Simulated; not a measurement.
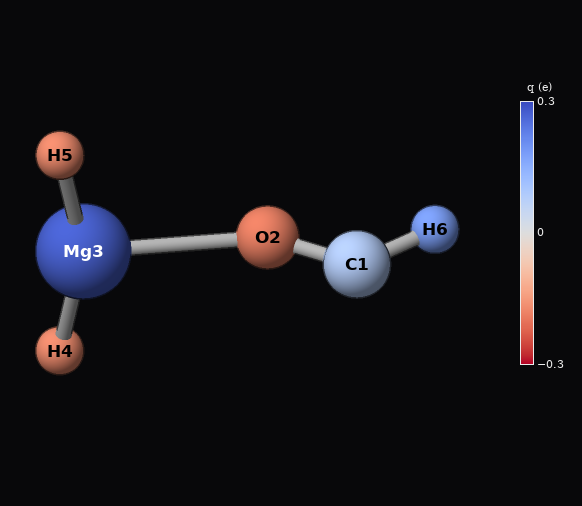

Atoms are coloured by their Mulliken charges. Charge 0, doublet. Computed geometry: PBE0-D4/def2-TZVP optimisation. No frequency run is at hand to confirm it as a minimum. Method: UKS PBE0-D4/def2-TZVP.

List the Mulliken charges.

| atom | value (e) |
| --- | --- |
| C1 | 0.08 |
| O2 | −0.18 |
| Mg3 | 0.27 |
| H4 | −0.17 |
| H5 | −0.17 |
| H6 | 0.17 |

Mulliken values depend strongly on the basis set and can even reverse the polarity of a bond.

Time and hardware: the PBE0-D4/def2-TZVP run behind this (6 atoms in its input) took 28 s of wall time on 2 threads of Arm Neoverse V1. The host was shared, so the time is rough. The program was a development build.
